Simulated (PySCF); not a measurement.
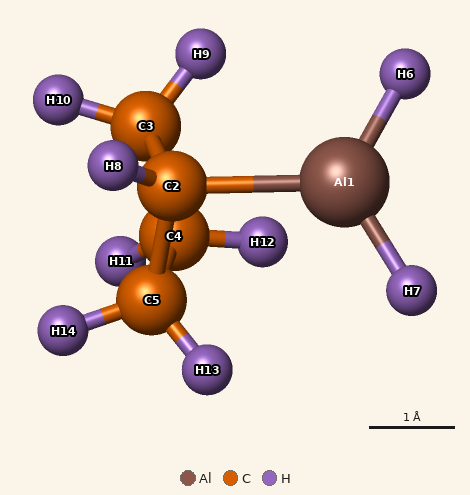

**Figure 1.** The starting structure (ball-and-stick view, seen at a tilt; atoms are numbered from 1 in the order of the input). Sticks mark near contacts.

Geometry relaxation, with input and output: C₄H₉Al

- system: C₄H₉Al, SMILES [AlH2][CH]1CCC1
- method: PBE0-D3(BJ)/def2-SVP geometry optimisation, gas phase (PySCF 2.14.0)

Input
```
{"job": {"xc": "PBE0", "basis": "def2-SVP", "d3": "d3bj", "grid": 1, "shake": 0.01, "kind": "geom"}, "charge": 0, "multiplicity": 1}
Al     1.809780    -0.631670     0.350010
C      0.172110     0.436930     0.904730
C     -0.188590     1.163440    -0.427630
C     -0.808990    -0.122410    -0.882210
C     -0.953460    -0.575840     0.567150
H      2.841870     0.035460    -0.598920
H      1.883040    -2.129290     0.642480
H      0.019660     1.043200     1.802330
H      0.671050     1.518510    -1.013030
H     -0.877250     1.983160    -0.282650
H     -1.763980    -0.053530    -1.457730
H     -0.114230    -0.757790    -1.408240
H     -0.772660    -1.619170     0.763060
H     -1.925500    -0.306090     1.032900
```

The first line tells a small driver script what to run in PySCF; the rest is the geometry in Å.

Machine: 1 CPU thread, shared host.

Run as:
```bash
OMP_NUM_THREADS=1 python <driver script> task.json out
```

Output
```
step   0  E = -399.71423643  max force = 0.045867
step   1  E = -399.72388189  max force = 0.007961
step   2  E = -399.72568320  max force = 0.008359
step   3  E = -399.72686229  max force = 0.006027
step   4  E = -399.72709448  max force = 0.002225
step   5  E = -399.72719235  max force = 0.000909
step   6  E = -399.72721621  max force = 0.000411
step   7  E = -399.72723150  max force = 0.000412
step   8  E = -399.72724828  max force = 0.000424
step   9  E = -399.72726564  max force = 0.000484
step  10  E = -399.72727289  max force = 0.000264
optimisation converged
```

Trajectory as extended XYZ (Å, eV, eV/Å), 11 frames, from step=0 to step=10
```
14
Properties=species:S:1:pos:R:3:forces:R:3 step=0 energy=-10876.77838
Al    1.8098   -0.6317    0.3500   -0.8693   1.2458   0.6068
C     0.1721    0.4369    0.9047    0.4080  -0.3390  -0.5073
C    -0.1886    1.1634   -0.4276    1.4456   0.0769   0.4242
C    -0.8090   -0.1224   -0.8822   -2.3586   0.0302  -0.1831
C    -0.9535   -0.5758    0.5672   -0.2998   0.7124   0.3773
H     2.8419    0.0355   -0.5989    0.4415   0.2561  -0.3477
H     1.8830   -2.1293    0.6425    0.0564  -0.9721   0.2375
H     0.0197    1.0432    1.8023    0.3889  -0.0881   0.3580
H     0.6711    1.5185   -1.0130   -0.0388   0.3181  -0.2155
H    -0.8772    1.9832   -0.2827   -0.5949   0.4608   0.0088
H    -1.7640   -0.0535   -1.4577    0.5902  -0.1843  -0.0664
H    -0.1142   -0.7578   -1.4082    0.6089  -0.5625  -0.6962
H    -0.7727   -1.6192    0.7631    0.0442  -0.9431   0.2717
H    -1.9255   -0.3061    1.0329    0.1777  -0.0113  -0.2681
14
Properties=species:S:1:pos:R:3:forces:R:3 step=1 energy=-10877.04085
Al    1.8769   -0.5909    0.4408   -0.2674   0.1754   0.1317
C     0.1971    0.3979    0.8563   -0.1671  -0.0825  -0.4094
C    -0.1984    1.1564   -0.4534    0.3949  -0.0198   0.1782
C    -0.8920   -0.1253   -0.9267   -0.3895  -0.0029   0.0652
C    -0.9756   -0.5813    0.5380    0.1986  -0.1601   0.1687
H     2.9905    0.0949   -0.4680    0.0639   0.0297   0.0340
H     1.9930   -2.1410    0.7962    0.0360   0.0064   0.0577
H     0.0951    0.9850    1.7840    0.2182  -0.1251   0.0543
H     0.6264    1.5434   -1.0704   -0.0271   0.1574  -0.1447
H    -0.9101    1.9788   -0.2709   -0.0223  -0.0571   0.0058
H    -1.8428   -0.0261   -1.4719    0.0595  -0.0381  -0.1350
H    -0.2192   -0.7768   -1.5195   -0.0241   0.0683   0.0050
H    -0.8257   -1.6563    0.7427   -0.0879   0.0173   0.0328
H    -1.9218   -0.2743    1.0148    0.0143   0.0311  -0.0444
14
Properties=species:S:1:pos:R:3:forces:R:3 step=2 energy=-10877.08987
Al    1.9122   -0.5872    0.4612   -0.0119   0.0097   0.0963
C     0.2207    0.3621    0.8139   -0.3415  -0.0249  -0.4298
C    -0.2014    1.1462   -0.4711    0.2088  -0.0154   0.0701
C    -0.9479   -0.1123   -0.9389   -0.1366  -0.0041   0.0330
C    -0.9820   -0.5900    0.5227    0.1405  -0.0671   0.0595
H     3.0768    0.1090   -0.3776    0.0095   0.0249   0.0293
H     2.0619   -2.1182    0.8837    0.0254   0.0000   0.0269
H     0.1483    0.9343    1.7517    0.1640  -0.0256   0.1041
H     0.5948    1.5479   -1.1217   -0.0608   0.0359  -0.0289
H    -0.9028    1.9662   -0.2476   -0.0020   0.0103   0.0346
H    -1.9098    0.0162   -1.4589    0.0236  -0.0061  -0.0414
H    -0.3109   -0.7612   -1.5700    0.0050   0.0199   0.0327
H    -0.8613   -1.6697    0.7185   -0.0369   0.0133  -0.0074
H    -1.9051   -0.2589    1.0261    0.0130   0.0294   0.0209
14
Properties=species:S:1:pos:R:3:forces:R:3 step=3 energy=-10877.12195
Al    1.9651   -0.6099    0.5021    0.1256   0.0330   0.0065
C     0.2526    0.3157    0.7359   -0.3099  -0.0651  -0.2738
C    -0.2153    1.1374   -0.5024    0.0275   0.0299  -0.0021
C    -1.0251   -0.0897   -0.9577    0.0708   0.0162  -0.0523
C    -0.9835   -0.6001    0.4911   -0.0466   0.0371   0.0913
H     3.1693    0.1351   -0.2351    0.0175  -0.0273   0.0091
H     2.1611   -2.1068    1.0225   -0.0075   0.0206  -0.0002
H     0.2328    0.8679    1.6909    0.0784   0.0234   0.0810
H     0.5330    1.5592   -1.1963   -0.0028  -0.0516   0.0395
H    -0.8927    1.9557   -0.2068    0.0196   0.0235   0.0194
H    -2.0046    0.0765   -1.4319   -0.0169   0.0069   0.0417
H    -0.4379   -0.7337   -1.6365    0.0401  -0.0102   0.0299
H    -0.8971   -1.6848    0.6693    0.0053  -0.0113  -0.0347
H    -1.8643   -0.2381    1.0468   -0.0011  -0.0249   0.0446
14
Properties=species:S:1:pos:R:3:forces:R:3 step=4 energy=-10877.12827
Al    1.9945   -0.5955    0.5000    0.0306  -0.0605   0.0656
C     0.2506    0.2859    0.7093   -0.0854  -0.0514  -0.1121
C    -0.2127    1.1237   -0.5131   -0.1144   0.1017   0.0333
C    -1.0558   -0.0832   -0.9607    0.0535   0.0125  -0.0741
C    -1.0061   -0.6026    0.4850    0.0195   0.0174   0.0515
H     3.2209    0.1581   -0.1908   -0.0343   0.0136  -0.0032
H     2.2111   -2.0761    1.0541    0.0068  -0.0102  -0.0060
H     0.2597    0.8314    1.6719    0.0445   0.0262   0.0198
H     0.5330    1.5367   -1.2130    0.0178  -0.0487   0.0060
H    -0.8680    1.9529   -0.1974    0.0169   0.0269  -0.0196
H    -2.0375    0.1047   -1.4221   -0.0125   0.0103   0.0319
H    -0.4863   -0.7361   -1.6454    0.0173  -0.0192   0.0222
H    -0.9428   -1.6905    0.6520    0.0314  -0.0024  -0.0233
H    -1.8670   -0.2250    1.0623    0.0085  -0.0162   0.0081
14
Properties=species:S:1:pos:R:3:forces:R:3 step=5 energy=-10877.13093
Al    1.9944   -0.6082    0.5091    0.0108   0.0129   0.0192
C     0.2526    0.2866    0.6952    0.0055  -0.0330  -0.0171
C    -0.2210    1.1323   -0.5170   -0.0422   0.0406   0.0272
C    -1.0623   -0.0759   -0.9635    0.0168  -0.0074  -0.0467
C    -1.0003   -0.6047    0.4793   -0.0265   0.0352   0.0336
H     3.2224    0.1474   -0.1746   -0.0055   0.0008  -0.0063
H     2.2082   -2.0833    1.0787   -0.0075  -0.0028  -0.0025
H     0.2754    0.8291    1.6610    0.0107   0.0036   0.0028
H     0.5213    1.5442   -1.2206    0.0188  -0.0347  -0.0001
H    -0.8713    1.9628   -0.1937    0.0083   0.0018  -0.0127
H    -2.0487    0.1091   -1.4161   -0.0057   0.0034   0.0188
H    -0.4918   -0.7252   -1.6509   -0.0010   0.0001   0.0045
H    -0.9283   -1.6935    0.6370    0.0225  -0.0029  -0.0203
H    -1.8574   -0.2364    1.0679   -0.0047  -0.0176  -0.0003
14
Properties=species:S:1:pos:R:3:forces:R:3 step=6 energy=-10877.13158
Al    1.9941   -0.6083    0.5125    0.0019   0.0078  -0.0007
C     0.2516    0.2851    0.6943    0.0103  -0.0077   0.0069
C    -0.2205    1.1331   -0.5168   -0.0061   0.0211   0.0111
C    -1.0645   -0.0731   -0.9639    0.0105  -0.0155  -0.0095
C    -1.0017   -0.6045    0.4787   -0.0170   0.0097   0.0122
H     3.2189    0.1493   -0.1741    0.0018  -0.0001  -0.0017
H     2.2075   -2.0837    1.0814   -0.0040   0.0000   0.0014
H     0.2792    0.8272    1.6608   -0.0087  -0.0003  -0.0032
H     0.5262    1.5371   -1.2202    0.0086  -0.0148  -0.0049
H    -0.8662    1.9680   -0.1963    0.0057   0.0010  -0.0059
H    -2.0518    0.1129   -1.4138   -0.0012   0.0061   0.0094
H    -0.4942   -0.7232   -1.6505   -0.0106   0.0044  -0.0055
H    -0.9257   -1.6940    0.6301    0.0113  -0.0018  -0.0092
H    -1.8593   -0.2418    1.0698   -0.0025  -0.0100  -0.0005
14
Properties=species:S:1:pos:R:3:forces:R:3 step=7 energy=-10877.13200
Al    1.9936   -0.6080    0.5152   -0.0014   0.0018  -0.0041
C     0.2503    0.2838    0.6945    0.0212   0.0051   0.0147
C    -0.2181    1.1336   -0.5169    0.0032  -0.0011   0.0038
C    -1.0672   -0.0696   -0.9637    0.0106  -0.0159   0.0117
C    -1.0026   -0.6057    0.4777   -0.0075   0.0038  -0.0073
H     3.2175    0.1503   -0.1724    0.0029  -0.0010   0.0004
H     2.2057   -2.0834    1.0847   -0.0002   0.0006   0.0018
H     0.2793    0.8255    1.6614   -0.0189  -0.0018  -0.0061
H     0.5327    1.5289   -1.2210   -0.0005  -0.0018  -0.0023
H    -0.8582    1.9734   -0.1993    0.0037   0.0044  -0.0031
H    -2.0556    0.1202   -1.4092   -0.0008   0.0073   0.0028
H    -0.5007   -0.7199   -1.6528   -0.0139   0.0034  -0.0125
H    -0.9224   -1.6958    0.6223    0.0030   0.0011  -0.0015
H    -1.8607   -0.2490    1.0715   -0.0014  -0.0058   0.0016
14
Properties=species:S:1:pos:R:3:forces:R:3 step=8 energy=-10877.13246
Al    1.9947   -0.6088    0.5200   -0.0061  -0.0021  -0.0045
C     0.2502    0.2814    0.6939    0.0198   0.0106   0.0079
C    -0.2147    1.1337   -0.5174    0.0093  -0.0175  -0.0048
C    -1.0720   -0.0641   -0.9639    0.0111  -0.0088   0.0218
C    -1.0028   -0.6076    0.4748    0.0014  -0.0045  -0.0170
H     3.2197    0.1488   -0.1666    0.0018  -0.0016   0.0017
H     2.2044   -2.0835    1.0924    0.0029   0.0011   0.0014
H     0.2775    0.8223    1.6612   -0.0216  -0.0004  -0.0035
H     0.5394    1.5198   -1.2231   -0.0053   0.0098   0.0005
H    -0.8474    1.9797   -0.2016    0.0030   0.0067  -0.0001
H    -2.0626    0.1334   -1.4011   -0.0007   0.0068  -0.0003
H    -0.5143   -0.7138   -1.6604   -0.0118   0.0017  -0.0120
H    -0.9181   -1.6985    0.6106   -0.0046   0.0010   0.0046
H    -1.8606   -0.2585    1.0732    0.0008  -0.0028   0.0042
14
Properties=species:S:1:pos:R:3:forces:R:3 step=9 energy=-10877.13293
Al    1.9964   -0.6112    0.5267   -0.0057  -0.0035  -0.0006
C     0.2509    0.2778    0.6924    0.0151   0.0086   0.0023
C    -0.2097    1.1338   -0.5183    0.0047  -0.0249  -0.0066
C    -1.0784   -0.0564   -0.9645    0.0059   0.0023   0.0155
C    -1.0021   -0.6108    0.4697    0.0057  -0.0037  -0.0169
H     3.2243    0.1445   -0.1569    0.0007  -0.0020   0.0009
H     2.2032   -2.0844    1.1043    0.0042   0.0007   0.0000
H     0.2729    0.8175    1.6603   -0.0150   0.0005  -0.0004
H     0.5470    1.5111   -1.2261   -0.0055   0.0130   0.0030
H    -0.8327    1.9869   -0.2029    0.0017   0.0064   0.0012
H    -2.0719    0.1530   -1.3894   -0.0006   0.0036  -0.0018
H    -0.5345   -0.7043   -1.6732   -0.0053  -0.0007  -0.0061
H    -0.9135   -1.7027    0.5949   -0.0071   0.0007   0.0054
H    -1.8584   -0.2705    1.0752    0.0011  -0.0010   0.0041
14
Properties=species:S:1:pos:R:3:forces:R:3 step=10 energy=-10877.13313
Al    1.9979   -0.6142    0.5313   -0.0044  -0.0018   0.0007
C     0.2521    0.2750    0.6910    0.0044   0.0028  -0.0018
C    -0.2065    1.1339   -0.5186    0.0016  -0.0136  -0.0041
C    -1.0821   -0.0510   -0.9655    0.0013   0.0065   0.0040
C    -1.0016   -0.6126    0.4654    0.0035  -0.0025  -0.0064
H     3.2281    0.1396   -0.1502    0.0000  -0.0015  -0.0002
H     2.2034   -2.0861    1.1124    0.0028   0.0003  -0.0002
H     0.2691    0.8135    1.6595   -0.0053   0.0001   0.0011
H     0.5507    1.5087   -1.2269   -0.0022   0.0075   0.0021
H    -0.8242    1.9903   -0.2018    0.0012   0.0030   0.0016
H    -2.0772    0.1664   -1.3827    0.0001   0.0008  -0.0010
H    -0.5474   -0.6975   -1.6823    0.0004  -0.0010  -0.0001
H    -0.9127   -1.7051    0.5849   -0.0043  -0.0004   0.0019
H    -1.8563   -0.2766    1.0754    0.0009  -0.0004   0.0021
```

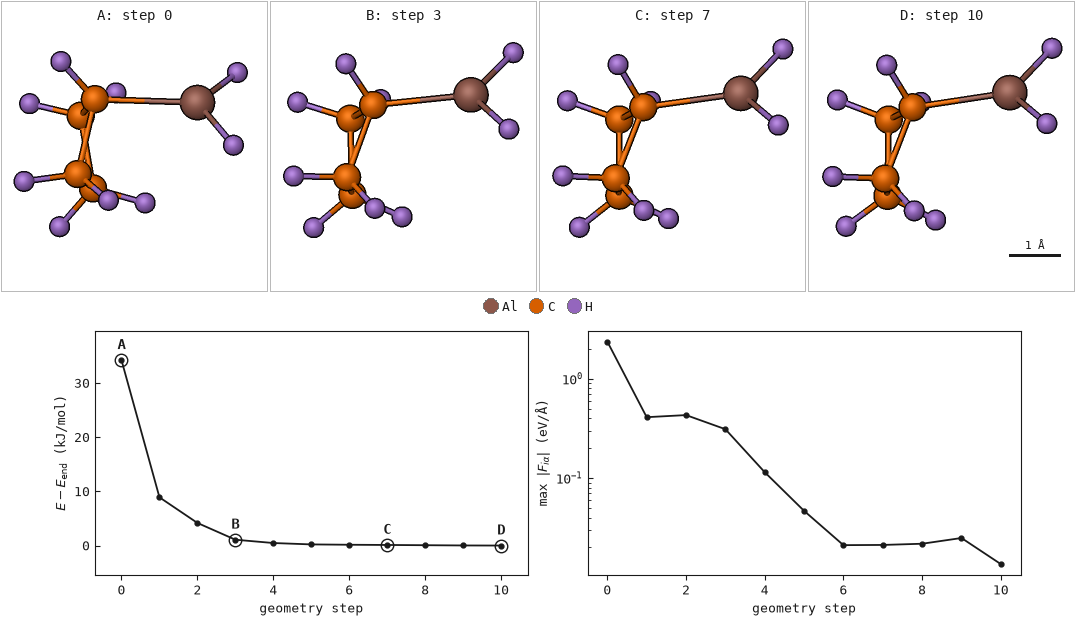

**Figure 2.** Frames of the relaxation (ball-and-stick view, seen at a tilt) above the curves, on which the letters mark them (steps are counted from 0).

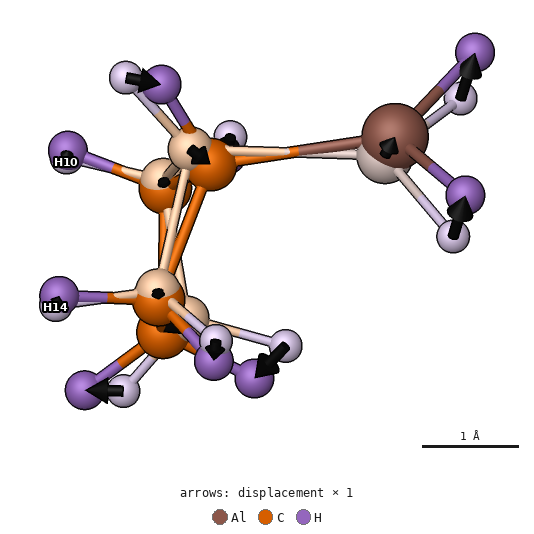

**Figure 3.** Start (faint) and end (solid) with the displacements as black arrows, at true length (ball-and-stick view, seen at a tilt). The two geometries are laid on each other by the best rigid fit. H6 moves most after the best rigid fit: 0.57 Å. By element the largest moves are H 0.57 Å, C 0.30 Å, Al 0.25 Å. Distances before and after: Al1–H7 1.528 → 1.596 Å, Al1–C2 2.033 → 1.966 Å, Al1–H6 1.553 → 1.596 Å, C3–C4 1.498 → 1.540 Å. Among the angles that change: Al1–C2–H8 128.9° → 106.1°, Al1–C2–C5 100.5° → 116.5°, Al1–C2–C3 101.4° → 116.7°. After 10 geometry steps the energy has fallen by 34.2 kJ/mol. Largest force component: 2.4 eV/Å at the start, 0.014 eV/Å at the end. (Atoms are counted from 1 in the order of the input.)

Key numbers

- outcome: converged
- total energy: −399.727273 hartree
- dipole moment: 0.85 D
- point group: Cs
- wall time: 2.5 min
- peak memory: 0.49 GiB

Hardware: one thread of Intel Xeon at 2.5 GHz. The machine was shared with other jobs.
